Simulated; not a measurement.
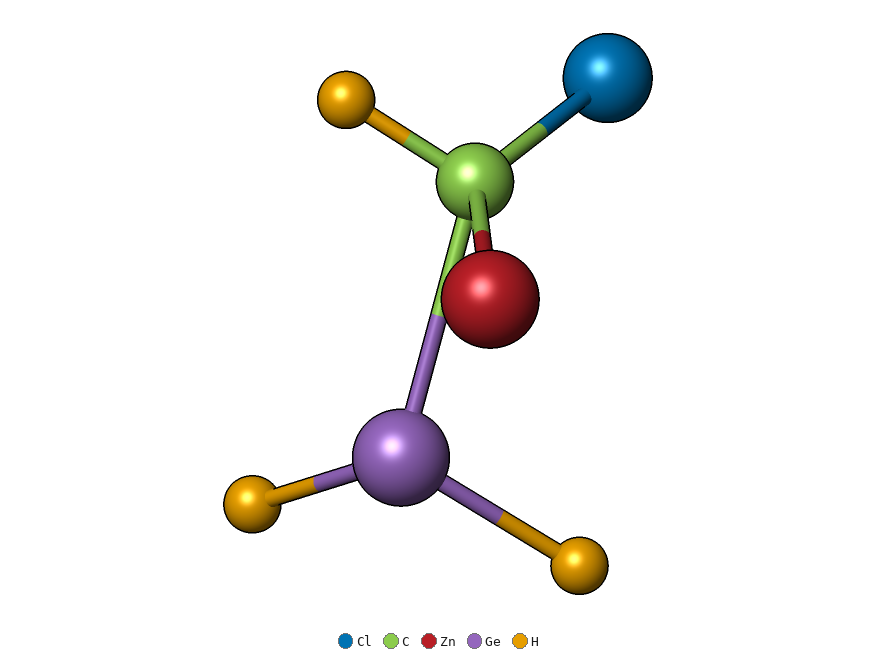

Harmonic vibrations computed with RKS PBE0-D4/def2-TZVP at a stationary point of the same level.

Question: How many imaginary frequencies does it have?

Answer: A minimum: no imaginary frequency, and the lowest mode lies at 108 cm⁻¹.

Question: How many vibrational modes are there, and where do they lie?

Answer: 15 modes: 108, 169, 196, 261, 349, 474, 527, 591, 788, 835, 882, 1199, 2052, 2100, 3043 cm⁻¹.

The PBE0-D4/def2-TZVP vibrational analysis behind this (7 atoms in its input) took 1.8 min of wall time on 4 threads (processor not recorded). The program was a development build.
